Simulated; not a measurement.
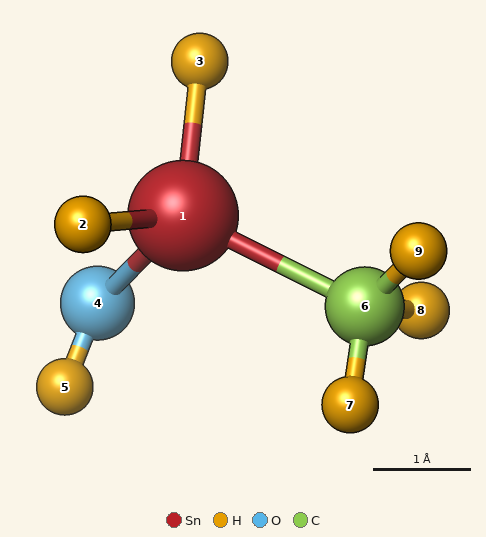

*The input geometry (ball-and-stick view, seen at a tilt; atoms are numbered from 1 in the order of the input). Sticks mark near contacts.*

CH6OSn: molecular dynamics (part 1 of 2)

System: CH6OSn.
Method: RKS PBE0-D4/def2-SVP.

It belongs to a series of runs on one base structure; here: dynamics from the start. Figures and captions count atoms from 1; the log counts them from 0 in places.

### Input
```yaml
crystal:
  periodic: [false, false, false]
  atoms:
    - { symbol: Sn, position_ang: [-0.003062, -0.047266, -0.096914] }
    - { symbol: H, position_ang: [0.127901, 0.011145, 1.619149] }
    - { symbol: H, position_ang: [1.507171, 0.187778, -0.864432] }
    - { symbol: O, position_ang: [-1.048406, 1.539721, -0.708833] }
    - { symbol: H, position_ang: [-1.864688, 1.655674, -0.210676] }
    - { symbol: C, position_ang: [-0.986816, -1.840722, -0.747936] }
    - { symbol: H, position_ang: [-1.945158, -1.964482, -0.224193] }
    - { symbol: H, position_ang: [-1.172543, -1.785102, -1.829665] }
    - { symbol: H, position_ang: [-0.352201, -2.714046, -0.538] }
basis:
  gaussian: { orbitals: def2-SVP }
hamiltonian:
  xc: pbe0
  dispersion: d4
md:
  timestep: 0.5
  n_steps: 100
  ensemble: nve
  temperature: 500.0
  initial_velocities: maxwell_boltzmann
  seed: 671181
```

Command:
```bash
dft run input.yaml --threads 2 --pin off --max-ram 3072MiB --backend cpu --events-out ev --progress --plain --runs-dir out
```

### What the program printed
```
Engine: dft, x86_64-unknown-linux-gnu
Functional definition: PBE0
  parameter a = 0.25
  parameter kappa = 0.804
  parameter beta = 0.06672455060314922
  exchange = (1 - a)*pbe_x(kappa = kappa, mu = beta*pi^2/3) + a*exact_x
  correlation = pbe_c(beta = beta)
997 factors; integrals over basis functions are off by at most 3.7e-4 eV
mean field evaluation 1: about -8998.7632 eV, gradient 6.3e1 eV
mean field evaluation 2: about -8982.0190 eV, gradient 1.1e2 eV
mean field evaluation 4: about -9006.9378 eV, gradient 6.2e0 eV
mean field evaluation 8: about -9007.0529 eV, gradient 2.9e-2 eV
mean field -9007.05294723 eV, -331.0030906109 hartree, gradient 3.5e-5 eV, S^2 0.000000; 0 other end points of the search recorded, 0 dependent functions left out
the calculation of the forces begins
reference -9007.05297702 eV, -331.0030917058 hartree; 21, 21 occupied and 63, 63 virtual orbitals, 997 factors
md step     0: t =     0.00 fs  T =   500.0 K  F+E_penalty+E_count = -9007.17169405 eV  E_kin = 0.452410 eV  conserved = -9006.71928405 eV  (24 SCF iters)
these checks for a lower state are left out or cut short: starts, cluster_reference, orbital_swaps, neighbouring_geometries, increment
997 factors; integrals over basis functions are off by at most 3.9e-4 eV
mean field evaluation 16: about -9007.0198 eV, gradient 4.6e-3 eV
mean field -9007.04290283 eV, -331.0027214859 hartree, gradient 4.8e-6 eV, S^2 0.000000; 0 other end points of the search recorded, 0 dependent functions left out
the calculation of the forces begins
reference -9007.04293267 eV, -331.0027225827 hartree; 21, 21 occupied and 63, 63 virtual orbitals, 997 factors
md step     1: t =     0.50 fs  T =   489.0 K  F+E_penalty+E_count = -9007.16154258 eV  E_kin = 0.442484 eV  conserved = -9006.71905885 eV  (30 SCF iters, 3 dispersion substeps)
[... from here on the SCF iterations and repeated set-up lines of each step are left out, up to the last step ...]
md step     2: t =     1.00 fs  T =   459.2 K  F+E_penalty+E_count = -9007.13405514 eV  E_kin = 0.415450 eV  conserved = -9006.71860526 eV  (30 SCF iters, 3 dispersion substeps)
md step     3: t =     1.50 fs  T =   417.8 K  F+E_penalty+E_count = -9007.09614711 eV  E_kin = 0.378068 eV  conserved = -9006.71807924 eV  (30 SCF iters, 3 dispersion substeps)
md step     4: t =     2.00 fs  T =   374.0 K  F+E_penalty+E_count = -9007.05598881 eV  E_kin = 0.338365 eV  conserved = -9006.71762372 eV  (30 SCF iters, 3 dispersion substeps)
md step     5: t =     2.50 fs  T =   335.3 K  F+E_penalty+E_count = -9007.02073436 eV  E_kin = 0.303399 eV  conserved = -9006.71733555 eV  (30 SCF iters, 3 dispersion substeps)
md step     6: t =     3.00 fs  T =   306.9 K  F+E_penalty+E_count = -9006.99495471 eV  E_kin = 0.277702 eV  conserved = -9006.71725304 eV  (30 SCF iters, 3 dispersion substeps)
md step     7: t =     3.50 fs  T =   290.3 K  F+E_penalty+E_count = -9006.98000221 eV  E_kin = 0.262646 eV  conserved = -9006.71735655 eV  (30 SCF iters, 3 dispersion substeps)
md step     8: t =     4.00 fs  T =   283.7 K  F+E_penalty+E_count = -9006.97430452 eV  E_kin = 0.256724 eV  conserved = -9006.71758057 eV  (31 SCF iters, 3 dispersion substeps)
md step     9: t =     4.50 fs  T =   283.6 K  F+E_penalty+E_count = -9006.97440846 eV  E_kin = 0.256576 eV  conserved = -9006.71783223 eV  (31 SCF iters, 3 dispersion substeps)
md step    10: t =     5.00 fs  T =   285.6 K  F+E_penalty+E_count = -9006.97645124 eV  E_kin = 0.258432 eV  conserved = -9006.71801935 eV  (31 SCF iters, 3 dispersion substeps)
md step    11: t =     5.50 fs  T =   286.8 K  F+E_penalty+E_count = -9006.97760455 eV  E_kin = 0.259524 eV  conserved = -9006.71808011 eV  (31 SCF iters, 3 dispersion substeps)
md step    12: t =     6.00 fs  T =   286.3 K  F+E_penalty+E_count = -9006.97702246 eV  E_kin = 0.259019 eV  conserved = -9006.71800323 eV  (31 SCF iters, 3 dispersion substeps)
md step    13: t =     6.50 fs  T =   285.3 K  F+E_penalty+E_count = -9006.97599029 eV  E_kin = 0.258162 eV  conserved = -9006.71782816 eV  (30 SCF iters, 3 dispersion substeps)
md step    14: t =     7.00 fs  T =   286.9 K  F+E_penalty+E_count = -9006.97726752 eV  E_kin = 0.259634 eV  conserved = -9006.71763371 eV  (30 SCF iters, 3 dispersion substeps)
md step    15: t =     7.50 fs  T =   294.3 K  F+E_penalty+E_count = -9006.98382622 eV  E_kin = 0.266306 eV  conserved = -9006.71751994 eV  (30 SCF iters, 3 dispersion substeps)
md step    16: t =     8.00 fs  T =   309.2 K  F+E_penalty+E_count = -9006.99730559 eV  E_kin = 0.279729 eV  conserved = -9006.71757662 eV  (26 SCF iters, 3 dispersion substeps)
md step    17: t =     8.50 fs  T =   330.3 K  F+E_penalty+E_count = -9007.01670514 eV  E_kin = 0.298874 eV  conserved = -9006.71783069 eV  (30 SCF iters, 3 dispersion substeps)
md step    18: t =     9.00 fs  T =   353.5 K  F+E_penalty+E_count = -9007.03805818 eV  E_kin = 0.319846 eV  conserved = -9006.71821179 eV  (30 SCF iters, 3 dispersion substeps)
md step    19: t =     9.50 fs  T =   372.4 K  F+E_penalty+E_count = -9007.05553519 eV  E_kin = 0.336956 eV  conserved = -9006.71857914 eV  (30 SCF iters, 3 dispersion substeps)
md step    20: t =    10.00 fs  T =   381.0 K  F+E_penalty+E_count = -9007.06356515 eV  E_kin = 0.344768 eV  conserved = -9006.71879718 eV  (30 SCF iters, 3 dispersion substeps)
md step    21: t =    10.50 fs  T =   375.8 K  F+E_penalty+E_count = -9007.05887517 eV  E_kin = 0.340074 eV  conserved = -9006.71880136 eV  (30 SCF iters, 3 dispersion substeps)
md step    22: t =    11.00 fs  T =   356.8 K  F+E_penalty+E_count = -9007.04148236 eV  E_kin = 0.322870 eV  conserved = -9006.71861247 eV  (30 SCF iters, 3 dispersion substeps)
md step    23: t =    11.50 fs  T =   327.2 K  F+E_penalty+E_count = -9007.01440430 eV  E_kin = 0.296098 eV  conserved = -9006.71830631 eV  (30 SCF iters, 3 dispersion substeps)
md step    24: t =    12.00 fs  T =   292.4 K  F+E_penalty+E_count = -9006.98252363 eV  E_kin = 0.264556 eV  conserved = -9006.71796785 eV  (30 SCF iters, 3 dispersion substeps)
md step    25: t =    12.50 fs  T =   258.2 K  F+E_penalty+E_count = -9006.95127963 eV  E_kin = 0.233620 eV  conserved = -9006.71765931 eV  (30 SCF iters, 3 dispersion substeps)
md step    26: t =    13.00 fs  T =   230.2 K  F+E_penalty+E_count = -9006.92567890 eV  E_kin = 0.208266 eV  conserved = -9006.71741313 eV  (30 SCF iters, 3 dispersion substeps)
md step    27: t =    13.50 fs  T =   212.7 K  F+E_penalty+E_count = -9006.90973772 eV  E_kin = 0.192489 eV  conserved = -9006.71724911 eV  (31 SCF iters, 3 dispersion substeps)
md step    28: t =    14.00 fs  T =   208.8 K  F+E_penalty+E_count = -9006.90611274 eV  E_kin = 0.188915 eV  conserved = -9006.71719788 eV  (31 SCF iters, 3 dispersion substeps)
md step    29: t =    14.50 fs  T =   219.1 K  F+E_penalty+E_count = -9006.91558961 eV  E_kin = 0.198286 eV  conserved = -9006.71730354 eV  (30 SCF iters, 3 dispersion substeps)
md step    30: t =    15.00 fs  T =   241.8 K  F+E_penalty+E_count = -9006.93641477 eV  E_kin = 0.218822 eV  conserved = -9006.71759266 eV  (31 SCF iters, 3 dispersion substeps)
md step    31: t =    15.50 fs  T =   271.8 K  F+E_penalty+E_count = -9006.96396506 eV  E_kin = 0.245942 eV  conserved = -9006.71802267 eV  (30 SCF iters, 3 dispersion substeps)
md step    32: t =    16.00 fs  T =   301.7 K  F+E_penalty+E_count = -9006.99147072 eV  E_kin = 0.273005 eV  conserved = -9006.71846611 eV  (30 SCF iters, 3 dispersion substeps)
md step    33: t =    16.50 fs  T =   324.1 K  F+E_penalty+E_count = -9007.01200749 eV  E_kin = 0.293254 eV  conserved = -9006.71875355 eV  (30 SCF iters, 3 dispersion substeps)
md step    34: t =    17.00 fs  T =   334.1 K  F+E_penalty+E_count = -9007.02109143 eV  E_kin = 0.302334 eV  conserved = -9006.71875698 eV  (25 SCF iters, 3 dispersion substeps)
md step    35: t =    17.50 fs  T =   331.7 K  F+E_penalty+E_count = -9007.01861580 eV  E_kin = 0.300152 eV  conserved = -9006.71846344 eV  (30 SCF iters, 3 dispersion substeps)
md step    36: t =    18.00 fs  T =   321.6 K  F+E_penalty+E_count = -9007.00901168 eV  E_kin = 0.291013 eV  conserved = -9006.71799915 eV  (30 SCF iters, 3 dispersion substeps)
md step    37: t =    18.50 fs  T =   311.4 K  F+E_penalty+E_count = -9006.99929746 eV  E_kin = 0.281718 eV  conserved = -9006.71757952 eV  (30 SCF iters, 3 dispersion substeps)
md step    38: t =    19.00 fs  T =   307.7 K  F+E_penalty+E_count = -9006.99579563 eV  E_kin = 0.278395 eV  conserved = -9006.71740035 eV  (30 SCF iters, 3 dispersion substeps)
md step    39: t =    19.50 fs  T =   313.5 K  F+E_penalty+E_count = -9007.00116865 eV  E_kin = 0.283639 eV  conserved = -9006.71752953 eV  (30 SCF iters, 3 dispersion substeps)
md step    40: t =    20.00 fs  T =   326.6 K  F+E_penalty+E_count = -9007.01338310 eV  E_kin = 0.295508 eV  conserved = -9006.71787560 eV  (30 SCF iters, 3 dispersion substeps)
md step    41: t =    20.50 fs  T =   341.3 K  F+E_penalty+E_count = -9007.02707549 eV  E_kin = 0.308824 eV  conserved = -9006.71825171 eV  (30 SCF iters, 3 dispersion substeps)
md step    42: t =    21.00 fs  T =   351.3 K  F+E_penalty+E_count = -9007.03638504 eV  E_kin = 0.317903 eV  conserved = -9006.71848173 eV  (30 SCF iters, 3 dispersion substeps)
md step    43: t =    21.50 fs  T =   352.8 K  F+E_penalty+E_count = -9007.03768794 eV  E_kin = 0.319214 eV  conserved = -9006.71847373 eV  (30 SCF iters, 3 dispersion substeps)
md step    44: t =    22.00 fs  T =   345.7 K  F+E_penalty+E_count = -9007.03105626 eV  E_kin = 0.312812 eV  conserved = -9006.71824435 eV  (30 SCF iters, 3 dispersion substeps)
md step    45: t =    22.50 fs  T =   333.9 K  F+E_penalty+E_count = -9007.02003794 eV  E_kin = 0.302139 eV  conserved = -9006.71789892 eV  (30 SCF iters, 3 dispersion substeps)
md step    46: t =    23.00 fs  T =   323.2 K  F+E_penalty+E_count = -9007.01003380 eV  E_kin = 0.292449 eV  conserved = -9006.71758449 eV  (30 SCF iters, 3 dispersion substeps)
md step    47: t =    23.50 fs  T =   318.9 K  F+E_penalty+E_count = -9007.00600694 eV  E_kin = 0.288580 eV  conserved = -9006.71742681 eV  (30 SCF iters, 3 dispersion substeps)
md step    48: t =    24.00 fs  T =   323.9 K  F+E_penalty+E_count = -9007.01051581 eV  E_kin = 0.293041 eV  conserved = -9006.71747451 eV  (30 SCF iters, 3 dispersion substeps)
md step    49: t =    24.50 fs  T =   337.3 K  F+E_penalty+E_count = -9007.02292409 eV  E_kin = 0.305238 eV  conserved = -9006.71768651 eV  (30 SCF iters, 3 dispersion substeps)
md step    50: t =    25.00 fs  T =   355.9 K  F+E_penalty+E_count = -9007.03998818 eV  E_kin = 0.322017 eV  conserved = -9006.71797114 eV  (30 SCF iters, 3 dispersion substeps)
md step    51: t =    25.50 fs  T =   374.7 K  F+E_penalty+E_count = -9007.05725468 eV  E_kin = 0.339012 eV  conserved = -9006.71824271 eV  (25 SCF iters, 3 dispersion substeps)
md step    52: t =    26.00 fs  T =   389.0 K  F+E_penalty+E_count = -9007.07042890 eV  E_kin = 0.351979 eV  conserved = -9006.71845028 eV  (30 SCF iters, 3 dispersion substeps)
md step    53: t =    26.50 fs  T =   395.3 K  F+E_penalty+E_count = -9007.07624789 eV  E_kin = 0.357679 eV  conserved = -9006.71856922 eV  (30 SCF iters, 3 dispersion substeps)
md step    54: t =    27.00 fs  T =   391.6 K  F+E_penalty+E_count = -9007.07292885 eV  E_kin = 0.354348 eV  conserved = -9006.71858077 eV  (30 SCF iters, 3 dispersion substeps)
md step    55: t =    27.50 fs  T =   378.0 K  F+E_penalty+E_count = -9007.06046338 eV  E_kin = 0.341994 eV  conserved = -9006.71846901 eV  (30 SCF iters, 3 dispersion substeps)
md step    56: t =    28.00 fs  T =   356.5 K  F+E_penalty+E_count = -9007.04080470 eV  E_kin = 0.322563 eV  conserved = -9006.71824133 eV  (29 SCF iters, 3 dispersion substeps)
md step    57: t =    28.50 fs  T =   331.2 K  F+E_penalty+E_count = -9007.01766333 eV  E_kin = 0.299709 eV  conserved = -9006.71795400 eV  (30 SCF iters, 3 dispersion substeps)
md step    58: t =    29.00 fs  T =   307.1 K  F+E_penalty+E_count = -9006.99558621 eV  E_kin = 0.277880 eV  conserved = -9006.71770647 eV  (30 SCF iters, 3 dispersion substeps)
md step    59: t =    29.50 fs  T =   288.3 K  F+E_penalty+E_count = -9006.97844914 eV  E_kin = 0.260860 eV  conserved = -9006.71758919 eV  (30 SCF iters, 3 dispersion substeps)
md step    60: t =    30.00 fs  T =   276.9 K  F+E_penalty+E_count = -9006.96813268 eV  E_kin = 0.250512 eV  conserved = -9006.71762056 eV  (30 SCF iters, 3 dispersion substeps)
md step    61: t =    30.50 fs  T =   272.5 K  F+E_penalty+E_count = -9006.96427782 eV  E_kin = 0.246545 eV  conserved = -9006.71773246 eV  (29 SCF iters, 3 dispersion substeps)
md step    62: t =    31.00 fs  T =   273.5 K  F+E_penalty+E_count = -9006.96528891 eV  E_kin = 0.247460 eV  conserved = -9006.71782930 eV  (29 SCF iters, 3 dispersion substeps)
md step    63: t =    31.50 fs  T =   278.4 K  F+E_penalty+E_count = -9006.96972741 eV  E_kin = 0.251861 eV  conserved = -9006.71786614 eV  (29 SCF iters, 3 dispersion substeps)
md step    64: t =    32.00 fs  T =   286.4 K  F+E_penalty+E_count = -9006.97697082 eV  E_kin = 0.259096 eV  conserved = -9006.71787517 eV  (29 SCF iters, 3 dispersion substeps)
md step    65: t =    32.50 fs  T =   297.1 K  F+E_penalty+E_count = -9006.98677051 eV  E_kin = 0.268852 eV  conserved = -9006.71791838 eV  (29 SCF iters, 3 dispersion substeps)
md step    66: t =    33.00 fs  T =   309.8 K  F+E_penalty+E_count = -9006.99836722 eV  E_kin = 0.280343 eV  conserved = -9006.71802400 eV  (29 SCF iters, 3 dispersion substeps)
md step    67: t =    33.50 fs  T =   322.6 K  F+E_penalty+E_count = -9007.01009148 eV  E_kin = 0.291930 eV  conserved = -9006.71816197 eV  (29 SCF iters, 3 dispersion substeps)
md step    68: t =    34.00 fs  T =   333.2 K  F+E_penalty+E_count = -9007.01980317 eV  E_kin = 0.301531 eV  conserved = -9006.71827242 eV  (26 SCF iters, 3 dispersion substeps)
md step    69: t =    34.50 fs  T =   339.8 K  F+E_penalty+E_count = -9007.02577469 eV  E_kin = 0.307465 eV  conserved = -9006.71831013 eV  (29 SCF iters, 3 dispersion substeps)
md step    70: t =    35.00 fs  T =   341.6 K  F+E_penalty+E_count = -9007.02736219 eV  E_kin = 0.309091 eV  conserved = -9006.71827153 eV  (29 SCF iters, 3 dispersion substeps)
md step    71: t =    35.50 fs  T =   339.1 K  F+E_penalty+E_count = -9007.02505608 eV  E_kin = 0.306863 eV  conserved = -9006.71819280 eV  (29 SCF iters, 3 dispersion substeps)
md step    72: t =    36.00 fs  T =   333.6 K  F+E_penalty+E_count = -9007.01993312 eV  E_kin = 0.301806 eV  conserved = -9006.71812717 eV  (29 SCF iters, 3 dispersion substeps)
md step    73: t =    36.50 fs  T =   325.7 K  F+E_penalty+E_count = -9007.01285498 eV  E_kin = 0.294740 eV  conserved = -9006.71811536 eV  (29 SCF iters, 3 dispersion substeps)
md step    74: t =    37.00 fs  T =   315.8 K  F+E_penalty+E_count = -9007.00386735 eV  E_kin = 0.285706 eV  conserved = -9006.71816162 eV  (29 SCF iters, 3 dispersion substeps)
md step    75: t =    37.50 fs  T =   302.8 K  F+E_penalty+E_count = -9006.99216967 eV  E_kin = 0.273946 eV  conserved = -9006.71822344 eV  (29 SCF iters, 3 dispersion substeps)
md step    76: t =    38.00 fs  T =   285.8 K  F+E_penalty+E_count = -9006.97679486 eV  E_kin = 0.258570 eV  conserved = -9006.71822458 eV  (29 SCF iters, 3 dispersion substeps)
md step    77: t =    38.50 fs  T =   264.9 K  F+E_penalty+E_count = -9006.95778428 eV  E_kin = 0.239692 eV  conserved = -9006.71809216 eV  (29 SCF iters, 3 dispersion substeps)
md step    78: t =    39.00 fs  T =   242.5 K  F+E_penalty+E_count = -9006.93726093 eV  E_kin = 0.219448 eV  conserved = -9006.71781246 eV  (29 SCF iters, 3 dispersion substeps)
md step    79: t =    39.50 fs  T =   223.4 K  F+E_penalty+E_count = -9006.91957814 eV  E_kin = 0.202111 eV  conserved = -9006.71746760 eV  (29 SCF iters, 3 dispersion substeps)
md step    80: t =    40.00 fs  T =   213.1 K  F+E_penalty+E_count = -9006.91001334 eV  E_kin = 0.192797 eV  conserved = -9006.71721623 eV  (29 SCF iters, 3 dispersion substeps)
md step    81: t =    40.50 fs  T =   215.7 K  F+E_penalty+E_count = -9006.91236076 eV  E_kin = 0.195159 eV  conserved = -9006.71720202 eV  (29 SCF iters, 3 dispersion substeps)
md step    82: t =    41.00 fs  T =   231.4 K  F+E_penalty+E_count = -9006.92679154 eV  E_kin = 0.209342 eV  conserved = -9006.71744945 eV  (29 SCF iters, 3 dispersion substeps)
md step    83: t =    41.50 fs  T =   256.0 K  F+E_penalty+E_count = -9006.94949910 eV  E_kin = 0.231662 eV  conserved = -9006.71783702 eV  (29 SCF iters, 3 dispersion substeps)
md step    84: t =    42.00 fs  T =   283.3 K  F+E_penalty+E_count = -9006.97451549 eV  E_kin = 0.256338 eV  conserved = -9006.71817748 eV  (29 SCF iters, 3 dispersion substeps)
md step    85: t =    42.50 fs  T =   307.5 K  F+E_penalty+E_count = -9006.99652860 eV  E_kin = 0.278190 eV  conserved = -9006.71833858 eV  (29 SCF iters, 3 dispersion substeps)
md step    86: t =    43.00 fs  T =   325.6 K  F+E_penalty+E_count = -9007.01291703 eV  E_kin = 0.294606 eV  conserved = -9006.71831097 eV  (25 SCF iters, 3 dispersion substeps)
md step    87: t =    43.50 fs  T =   338.0 K  F+E_penalty+E_count = -9007.02397300 eV  E_kin = 0.305789 eV  conserved = -9006.71818419 eV  (29 SCF iters, 3 dispersion substeps)
md step    88: t =    44.00 fs  T =   346.5 K  F+E_penalty+E_count = -9007.03161282 eV  E_kin = 0.313543 eV  conserved = -9006.71806964 eV  (29 SCF iters, 3 dispersion substeps)
md step    89: t =    44.50 fs  T =   353.3 K  F+E_penalty+E_count = -9007.03769214 eV  E_kin = 0.319658 eV  conserved = -9006.71803408 eV  (29 SCF iters, 3 dispersion substeps)
md step    90: t =    45.00 fs  T =   359.0 K  F+E_penalty+E_count = -9007.04293642 eV  E_kin = 0.324855 eV  conserved = -9006.71808106 eV  (29 SCF iters, 3 dispersion substeps)
md step    91: t =    45.50 fs  T =   363.2 K  F+E_penalty+E_count = -9007.04681541 eV  E_kin = 0.328644 eV  conserved = -9006.71817190 eV  (29 SCF iters, 3 dispersion substeps)
md step    92: t =    46.00 fs  T =   364.5 K  F+E_penalty+E_count = -9007.04808966 eV  E_kin = 0.329833 eV  conserved = -9006.71825625 eV  (29 SCF iters, 3 dispersion substeps)
md step    93: t =    46.50 fs  T =   361.7 K  F+E_penalty+E_count = -9007.04558446 eV  E_kin = 0.327294 eV  conserved = -9006.71829037 eV  (29 SCF iters, 3 dispersion substeps)
md step    94: t =    47.00 fs  T =   354.4 K  F+E_penalty+E_count = -9007.03889038 eV  E_kin = 0.320645 eV  conserved = -9006.71824551 eV  (29 SCF iters, 3 dispersion substeps)
md step    95: t =    47.50 fs  T =   343.4 K  F+E_penalty+E_count = -9007.02882549 eV  E_kin = 0.310709 eV  conserved = -9006.71811685 eV  (30 SCF iters, 3 dispersion substeps)
md step    96: t =    48.00 fs  T =   331.1 K  F+E_penalty+E_count = -9007.01749694 eV  E_kin = 0.299562 eV  conserved = -9006.71793514 eV  (30 SCF iters, 3 dispersion substeps)
md step    97: t =    48.50 fs  T =   320.6 K  F+E_penalty+E_count = -9007.00780654 eV  E_kin = 0.290044 eV  conserved = -9006.71776271 eV  (30 SCF iters, 3 dispersion substeps)
md step    98: t =    49.00 fs  T =   314.8 K  F+E_penalty+E_count = -9007.00247630 eV  E_kin = 0.284811 eV  conserved = -9006.71766559 eV  (30 SCF iters, 3 dispersion substeps)
md step    99: t =    49.50 fs  T =   315.4 K  F+E_penalty+E_count = -9007.00302736 eV  E_kin = 0.285350 eV  conserved = -9006.71767696 eV  (30 SCF iters, 3 dispersion substeps)
these checks for a lower state are left out or cut short: starts, cluster_reference, orbital_swaps, neighbouring_geometries, increment
997 factors; integrals over basis functions are off by at most 8.2e-4 eV
mean field -9006.88901740 eV, -330.9970663008 hartree, gradient 2.6e-5 eV, S^2 0.000000; 0 other end points of the search recorded, 0 dependent functions left out
the calculation of the forces begins
reference -9006.88904702 eV, -330.9970673892 hartree; 21, 21 occupied and 63, 63 virtual orbitals, 997 factors
997 factors; integrals over basis functions are off by at most 8.2e-4 eV
mean field evaluation 800: about -9006.8890 eV, gradient 1.4e-1 eV
mean field -9006.88901740 eV, -330.9970663008 hartree, gradient 2.6e-5 eV, S^2 0.000000; 1 other end points of the search recorded, 0 dependent functions left out
the calculation of the forces begins
reference -9006.88904702 eV, -330.9970673892 hartree; 21, 21 occupied and 63, 63 virtual orbitals, 997 factors
md step   100: t =    50.00 fs  T =   322.1 K  F+E_penalty+E_count = -9007.00925538 eV  E_kin = 0.291470 eV  conserved = -9006.71778523 eV  (25 SCF iters, 3 dispersion substeps)
```

Cost: the PBE0-D4/def2-SVP dynamics run behind this (9 atoms in its input) took 5.1 min (wall time) on 2 threads of Intel Xeon Platinum 8259CL (Skylake/Cascade Lake), with a peak memory of 0.19 GiB. The host was shared, and the program was a development build.
